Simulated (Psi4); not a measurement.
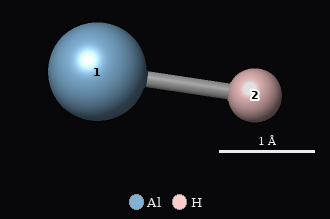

Figure 1. The structure (ball-and-stick view, seen at an oblique angle; atoms are numbered from 1 in the order of the input). Sticks mark near contacts. Bond lengths as drawn: Al–H 1.68 Å.

## Frequency calculation, with input and output: AlH (part 1 of 4)

AlH, computed with PBE/def2-TZVPD, RKS (Psi4 1.11).

The geometry was optimised with PBE/def2-TZVPD.

## Input (input.dat)
```
memory 1600 MB

molecule system {
  Al     0.00000000     0.00000000    -0.00462983
  H      0.00000000     0.00000000     3.17298622
  units au
  symmetry c1
}

set {
  basis def2-TZVPD
  puream true
  scf_type pk
  dft_radial_points 35
  dft_spherical_points 110
  rotational_symmetry_number 1
}

freq('pbe')
```

Machine: 1 thread of Intel Xeon (Sapphire Rapids), 64 GiB of memory available, shared host.

Launched with:
```bash
psi4 -n 1 input.dat output.dat
```

## Log
```
Psi4 1.11 release

         ----------------------------------------------------------
                                   FINDIF
         ----------------------------------------------------------

  Using finite-differences of gradients to determine vibrational frequencies and
  normal modes. Resulting frequencies are only valid at stationary points.
    Generating geometries for use with 3-point formula.
    Displacement size will be 5.00e-03.
    Number of atoms is 2.
    Number of irreps is 1.
    Number of SALCs is 3.
    Translations projected? 1. Rotations projected? 0.
    Index of SALCs per irrep:
      1 :  0  1  2
    Number of SALCs per irrep:
      Irrep 1: 3
    Number of geometries (including reference) is 7.
    Number of displacements per irrep:
      Irrep 1: 6
 7 displacements needed ...

  //>>>>>>>>>>>>>>>>>>>>>>>>>>>>>>>>>>>//
  //    FiniteDifference Computations  //
  //<<<<<<<<<<<<<<<<<<<<<<<<<<<<<<<<<<<//

    -----------------------------------------------------------------------
                               Psi4 1.11 release

    h
    h
    h

    -----------------------------------------------------------------------

    Memory:     1.5 GiB
    Threads:    1
                ecpint, einsums, f̶o̶r̶t̶e̶, gauxc, gcp, g̶d̶m̶a̶, geometric, g̶p̶u̶_̶d̶f̶c̶c̶,
                i̶n̶t̶e̶g̶r̶a̶t̶o̶r̶x̶x̶, i̶p̶i̶, libefp, m̶d̶i̶, m̶p̶2̶d̶, m̶r̶c̶c̶, ooo,
                o̶p̶e̶n̶f̶e̶r̶m̶i̶o̶n̶p̶s̶i̶4̶, pcmsolver, p̶s̶i̶4̶f̶o̶c̶k̶c̶i̶, p̶s̶i̶x̶a̶s̶,
                p̶y̶e̶i̶n̶s̶u̶m̶s̶, r̶e̶s̶p̶, s̶i̶m̶i̶n̶t̶, s̶n̶s̶m̶p̶2̶,
                v̶2̶r̶d̶m̶_̶c̶a̶s̶s̶c̶f̶

gradient() will perform analytic gradient computation.

   => Loading Basis Set <=

    Name: DEF2-TZVPD
    Role: ORBITAL
    Keyword: BASIS

         ---------------------------------------------------------
                                   SCF
                              RKS Reference
                        1 Threads,   1525 MiB Core
         ---------------------------------------------------------

  ==> Geometry <==

    Molecular point group: c1
    Full point group: C_inf_v

    Geometry (in Bohr), charge = 0, multiplicity = 1:

       Center              X                  Y                   Z               Mass
    ------------   -----------------  -----------------  -----------------  -----------------
         AL           0.000000000000     0.000000000000    -0.114417785559    26.981538530000
         H            0.000000000000     0.000000000000     3.063198264441     1.007825032230

  Running in c1 symmetry.

  Rotational constants: A = ************  B =      6.13667  C =      6.13667 [cm^-1]
  Rotational constants: A = ************  B = 183972.65037  C = 183972.65037 [MHz]
  Nuclear repulsion =    4.091117301600992

  Charge       = 0
  Multiplicity = 1
  Electrons    = 14
  Nalpha       = 7
  Nbeta        = 7

  ==> Algorithm <==

  SCF Algorithm Type is PK.
  DIIS enabled.
  MOM disabled.
  Fractional occupation disabled.
  Guess Type is SAD.
  Energy threshold   = 1.00e-08
  Density threshold  = 1.00e-08
  Integral threshold = 1.00e-12

  ==> Primary Basis <==

  Basis Set: DEF2-TZVPD
    Blend: DEF2-TZVPD
    Number of shells: 20
    Number of basis functions: 52
    Number of Cartesian functions: 58
    Spherical Harmonics?: true
    Max angular momentum: 3

  ==> DFT Potential <==

   => LibXC <=

    Version 7.1.2

   => Composite Functional: PBE <=

    PBE GGA Exchange-Correlation Functional

    Deriv               =              1
    GGA                 =           TRUE
    Meta                =          FALSE

    Exchange Hybrid     =          FALSE
    MP2 Hybrid          =          FALSE

   => Exchange Functionals <=

    1.0000     XC_GGA_X_PBE

   => Correlation Functionals <=

    1.0000     XC_GGA_C_PBE

   => LibXC Density Thresholds  <==

    XC_GGA_C_PBE:  1.00E-12
    XC_GGA_X_PBE:  1.00E-15

   => Molecular Quadrature <=

    Radial Scheme          =       TREUTLER
    Pruning Scheme         =           NONE
    Nuclear Scheme         =       TREUTLER

    Blocking Scheme        =         OCTREE
    BS radius alpha        =              1
    Pruning alpha          =              1
    Radial Points          =             35
    Spherical Points       =            110
    Total Points           =           7572
    Total Blocks           =             87
    Max Points             =            254
    Max Functions          =             52
    Weights Tolerance      =       1.00E-15

  ==> Integral Setup <==

  Using in-core PK algorithm.
   Calculation information:
      Number of atoms:                   2
      Number of AO shells:              20
      Number of primitives:             36
      Number of atomic orbitals:        58
      Number of basis functions:        52

      Integral cutoff                 1.00e-12
      Number of threads:                 1

  Performing in-core PK
  Using 1900262 doubles for integral storage.
  We computed 22155 shell quartets total.
  Whereas there are 22155 unique shell quartets.

  ==> DiskJK: Disk-Based J/K Matrices <==

    J tasked:                  Yes
    K tasked:                   No
    wK tasked:                  No
    Memory [MiB]:             1133
    Schwarz Cutoff:          1E-12

  Cached 100.0% of DFT collocation blocks in 0.011 [GiB].

  Minimum eigenvalue in the overlap matrix is 4.7953354960E-03.
  Reciprocal condition number of the overlap matrix is 1.1392651494E-03.
    Using symmetric orthogonalization.

  ==> Pre-Iterations <==

  SCF Guess: Superposition of Atomic Densities via on-the-fly atomic UHF (no occupation information).

   -------------------------
    Irrep   Nso     Nmo
   -------------------------
     A         52      52
   -------------------------
    Total      52      52
   -------------------------

  ==> Iterations <==

                        Total Energy        Delta E     RMS |[F,P]|

   @RKS iter SAD:  -242.51581539962859   -2.42516e+02   0.00000e+00
   @RKS iter   1:  -242.80333798616493   -2.87523e-01   5.23901e-03 ADIIS/DIIS
   @RKS iter   2:  -242.82021259249885   -1.68746e-02   3.70966e-03 ADIIS/DIIS
   @RKS iter   3:  -242.83984649423553   -1.96339e-02   3.64914e-04 ADIIS/DIIS
   @RKS iter   4:  -242.84028797489265   -4.41481e-04   1.45313e-04 ADIIS/DIIS
   @RKS iter   5:  -242.84033813595849   -5.01611e-05   1.10185e-05 DIIS
   @RKS iter   6:  -242.84033847478315   -3.38825e-07   7.01837e-07 DIIS
   @RKS iter   7:  -242.84033847667970   -1.89655e-09   1.48399e-07 DIIS
   @RKS iter   8:  -242.84033847674965   -6.99458e-11   2.24144e-08 DIIS
   @RKS iter   9:  -242.84033847675104   -1.39266e-12   1.71059e-09 DIIS
  Energy and wave function converged.

  ==> Post-Iterations <==

   Electrons on quadrature grid:
      Ntotal   =   14.0001196046 ; deviation = 1.196e-04

    Orbital Energies [Eh]
    ---------------------

    Doubly Occupied:

       1A    -55.389928     2A     -3.944175     3A     -2.549379
       4A     -2.549379     5A     -2.539818     6A     -0.324607
       7A     -0.180608

    Virtual:

       8A     -0.093794     9A     -0.093794    10A      0.006484
      11A      0.023359    12A      0.053535    13A      0.053535
      14A      0.056632    15A      0.056633    16A      0.089795
      17A      0.132024    18A      0.181199    19A      0.181199
      20A      0.200132    21A      0.200132    22A      0.220695
      23A      0.220699    24A      0.239383    25A      0.268789
      26A      0.268789    27A      0.275591    28A      0.426611
      29A      0.497026    30A      0.703387    31A      0.703387
      32A      0.704216    33A      0.704229    34A      0.738462
      35A      0.738462    36A      0.758068    37A      0.758069
      38A      0.784547    39A      0.808968    40A      0.808968
      41A      0.912447    42A      1.691687    43A      1.691687
      44A      1.817918    45A      1.817918    46A      1.903575
      47A      2.237648    48A      2.688677    49A      6.557570
      50A      8.959811    51A      8.959811    52A      9.180490

    Final Occupation by Irrep:
              A
    DOCC [     7 ]
    NA   [     7 ]
    NB   [     7 ]

  @RKS Final Energy:  -242.84033847675104

   => Energetics <=

    Nuclear Repulsion Energy =              4.0911173016009919
    One-Electron Energy =                -345.5647579794621151
    Two-Electron Energy =                 117.4282902427349882
    DFT Exchange-Correlation Energy =     -18.7949880416249222
    Empirical Dispersion Energy =           0.0000000000000000
    VV10 Nonlocal Energy =                  0.0000000000000000
    Total Energy =                       -242.8403384767510431

Computation Completed

Properties will be evaluated at   0.000000,   0.000000,   0.000000 [a0]

Properties computed using the SCF density matrix

 Multipole Moments:

 ------------------------------------------------------------------------------------
     Multipole            Electronic (a.u.)      Nuclear  (a.u.)        Total (a.u.)
 ------------------------------------------------------------------------------------

 L = 1.  Multiply by 2.5417464519 to convert [e a0] to [Debye]
 Dipole X            :         -0.0000000            0.0000000           -0.0000000
 Dipole Y            :          0.0000000            0.0000000            0.0000000
 Dipole Z            :         -1.6651360            1.5757671           -0.0893689
 Magnitude           :                                                    0.0893689

 ------------------------------------------------------------------------------------

	total time  =          1 seconds =       0.02 minutes

         ------------------------------------------------------------
                                   SCF GRAD
         ------------------------------------------------------------

  ==> Geometry <==

    Molecular point group: c1
    Full point group: C_inf_v

    Geometry (in Bohr), charge = 0, multiplicity = 1:

       Center              X                  Y                   Z               Mass
    ------------   -----------------  -----------------  -----------------  -----------------
         AL           0.000000000000     0.000000000000    -0.114417785559    26.981538530000
         H            0.000000000000     0.000000000000     3.063198264441     1.007825032230

  Nuclear repulsion =    4.091117301600992

  ==> Basis Set <==

  Basis Set: DEF2-TZVPD
    Blend: DEF2-TZVPD
    Number of shells: 20
    Number of basis functions: 52
    Number of Cartesian functions: 58
    Spherical Harmonics?: true
    Max angular momentum: 3

  ==> DirectJKGrad: Integral-Direct SCF Gradients <==

    Gradient:                    1
    J tasked:                  Yes
    K tasked:                   No
    wK tasked:                  No
    Integrals threads:           1
    Schwarz Cutoff:          1E-12

   => Molecular Quadrature <=

    Radial Scheme          =       TREUTLER
    Pruning Scheme         =           NONE
    Nuclear Scheme         =       TREUTLER

    Blocking Scheme        =         OCTREE
    BS radius alpha        =              1
    Pruning alpha          =              1
    Radial Points          =             35
    Spherical Points       =            110
    Total Points           =           7572
    Total Blocks           =             87
    Max Points             =            254
    Max Functions          =             52
    Weights Tolerance      =       1.00E-15

  -Total Gradient:
     Atom            X                  Y                   Z
    ------   -----------------  -----------------  -----------------
       1       -0.000000000057     0.000000000011     0.000116692218
       2        0.000000000051    -0.000000000010     0.000115416899

	total time  =          1 seconds =       0.02 minutes

    Psi4 run time: 0:00:01.21

    -----------------------------------------------------------------------
                               Psi4 1.11 release

    h
    h
    h

    -----------------------------------------------------------------------

    Memory:     1.5 GiB
    Threads:    1
                ecpint, einsums, f̶o̶r̶t̶e̶, gauxc, gcp, g̶d̶m̶a̶, geometric, g̶p̶u̶_̶d̶f̶c̶c̶,
                i̶n̶t̶e̶g̶r̶a̶t̶o̶r̶x̶x̶, i̶p̶i̶, libefp, m̶d̶i̶, m̶p̶2̶d̶, m̶r̶c̶c̶, ooo,
                o̶p̶e̶n̶f̶e̶r̶m̶i̶o̶n̶p̶s̶i̶4̶, pcmsolver, p̶s̶i̶4̶f̶o̶c̶k̶c̶i̶, p̶s̶i̶x̶a̶s̶,
                p̶y̶e̶i̶n̶s̶u̶m̶s̶, r̶e̶s̶p̶, s̶i̶m̶i̶n̶t̶, s̶n̶s̶m̶p̶2̶,
                v̶2̶r̶d̶m̶_̶c̶a̶s̶s̶c̶f̶

gradient() will perform analytic gradient computation.

  ==> Geometry <==

    Molecular point group: c1
    Full point group: C_inf_v

    Geometry (in Bohr), charge = 0, multiplicity = 1:

       Center              X                  Y                   Z               Mass
    ------------   -----------------  -----------------  -----------------  -----------------
         AL          -0.000182655481     0.000000000000    -0.114417785559    26.981538530000
         H            0.004890061006     0.000000000000     3.063198264441     1.007825032230

  Running in c1 symmetry.

  Rotational constants: A = ************  B =      6.13665  C =      6.13665 [cm^-1]
  Rotational constants: A = ************  B = 183972.18153  C = 183972.18153 [MHz]
  Nuclear repulsion =    4.091112088580332

  Charge       = 0
  Multiplicity = 1
  Electrons    = 14
  Nalpha       = 7
  Nbeta        = 7

   => Molecular Quadrature <=

    Radial Scheme          =       TREUTLER
    Pruning Scheme         =           NONE
    Nuclear Scheme         =       TREUTLER

    Blocking Scheme        =         OCTREE
    BS radius alpha        =              1
    Pruning alpha          =              1
    Radial Points          =             35
    Spherical Points       =            110
    Total Points           =           7572
    Total Blocks           =             87
    Max Points             =            256
    Max Functions          =             52
    Weights Tolerance      =       1.00E-15

  ==> DiskJK: Disk-Based J/K Matrices <==

    J tasked:                  Yes
    K tasked:                   No
    wK tasked:                  No
    Memory [MiB]:             1133
    Schwarz Cutoff:          1E-12

  Cached 100.0% of DFT collocation blocks in 0.011 [GiB].

  Minimum eigenvalue in the overlap matrix is 4.7953414909E-03.
  Reciprocal condition number of the overlap matrix is 1.1392669231E-03.
    Using symmetric orthogonalization.

  ==> Iterations <==

                        Total Energy        Delta E     RMS |[F,P]|

   @RKS iter SAD:  -242.51581522427699   -2.42516e+02   0.00000e+00
   @RKS iter   1:  -242.80333803980886   -2.87523e-01   5.23900e-03 ADIIS/DIIS
   @RKS iter   2:  -242.82021257482847   -1.68745e-02   3.70966e-03 ADIIS/DIIS
   @RKS iter   3:  -242.83984648701102   -1.96339e-02   3.64916e-04 ADIIS/DIIS
   @RKS iter   4:  -242.84028797365011   -4.41487e-04   1.45313e-04 ADIIS/DIIS
   @RKS iter   5:  -242.84033813482907   -5.01612e-05   1.10185e-05 DIIS
   @RKS iter   6:  -242.84033847365308   -3.38824e-07   7.01839e-07 DIIS
   @RKS iter   7:  -242.84033847554926   -1.89618e-09   1.48397e-07 DIIS
   @RKS iter   8:  -242.84033847561957   -7.03153e-11   2.24144e-08 DIIS
   @RKS iter   9:  -242.84033847562085   -1.27898e-12   1.71230e-09 DIIS
  Energy and wave function converged.

  ==> Post-Iterations <==

   Electrons on quadrature grid:
      Ntotal   =   14.0001196037 ; deviation = 1.196e-04

    Final Occupation by Irrep:
              A
    DOCC [     7 ]
    NA   [     7 ]
    NB   [     7 ]

  @RKS Final Energy:  -242.84033847562085

   => Energetics <=

    Nuclear Repulsion Energy =              4.0911120885803323
    One-Electron Energy =                -345.5647468647073310
    Two-Electron Energy =                 117.4282839991421099
    DFT Exchange-Correlation Energy =     -18.7949876986359996
    Empirical Dispersion Energy =           0.0000000000000000
    VV10 Nonlocal Energy =                  0.0000000000000000
    Total Energy =                       -242.8403384756208538

Computation Completed

Properties will be evaluated at   0.000000,   0.000000,   0.000000 [a0]

Properties computed using the SCF density matrix

 Multipole Moments:

 ------------------------------------------------------------------------------------
     Multipole            Electronic (a.u.)      Nuclear  (a.u.)        Total (a.u.)
 ------------------------------------------------------------------------------------

 L = 1.  Multiply by 2.5417464519 to convert [e a0] to [Debye]
 Dipole X            :         -0.0026582            0.0025155           -0.0001427
 Dipole Y            :         -0.0000000            0.0000000           -0.0000000
 Dipole Z            :         -1.6651391            1.5757671           -0.0893721
 Magnitude           :                                                    0.0893722

 ------------------------------------------------------------------------------------

	total time  =          0 seconds =       0.00 minutes

         ------------------------------------------------------------
                                   SCF GRAD
         ------------------------------------------------------------

  ==> Geometry <==

    Molecular point group: c1
    Full point group: C_inf_v
```

The Psi4 run behind this (2 atoms in its input) took 8.4 s on one thread of Intel Xeon Platinum 8488C (Sapphire Rapids). The machine was shared with other jobs.
